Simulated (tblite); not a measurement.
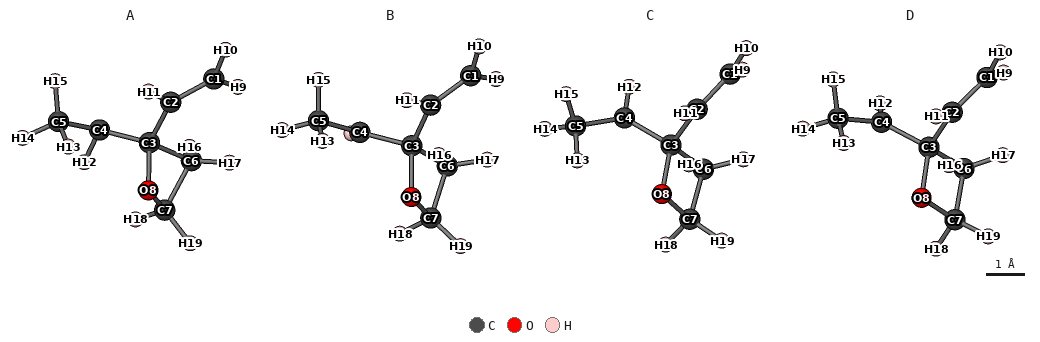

4 geometries from one relaxation of C$_{7}$H$_{11}$O (multiplicity 2), in shuffled order. Style: ball-and-stick. Shown at a tilt.

Theory: GFN2-xTB geometry optimisation, gas phase in tblite 0.8.0. 

### Put them in the order of the run, from the start to the converged end.

A, B, D, C. They are steps 0, 18, 47, 100, at +135.1 kJ/mol, +17.4 kJ/mol, +3.65 kJ/mol relative to the last. Over 100 geometry steps the energy falls by 135.1 kJ/mol. The atom that moves furthest after the best rigid fit is H12 (2.10 Å). By element the largest moves are H 2.10 Å, C 0.41 Å, O 0.21 Å. Some distances before and after: C3–O8 1.381 → 1.442 Å, C4–C5 1.531 → 1.475 Å, C4–H12 1.122 → 1.077 Å, C7–O8 1.386 → 1.425 Å. Bond angles that change, for instance: C5–C4–H12 103.4° → 120.2°, C2–C3–C4 114.6° → 104.7°, C3–C4–C5 112.1° → 121.8°. Groups turn about C2–C3 by about 30°.

Run time: the GFN2-xTB geometry optimisation behind this (19 atoms in its input) needed 0.51 s on one thread of Arm Neoverse V2, with a peak memory of 0.18 GiB. The host was shared, so the time is rough.
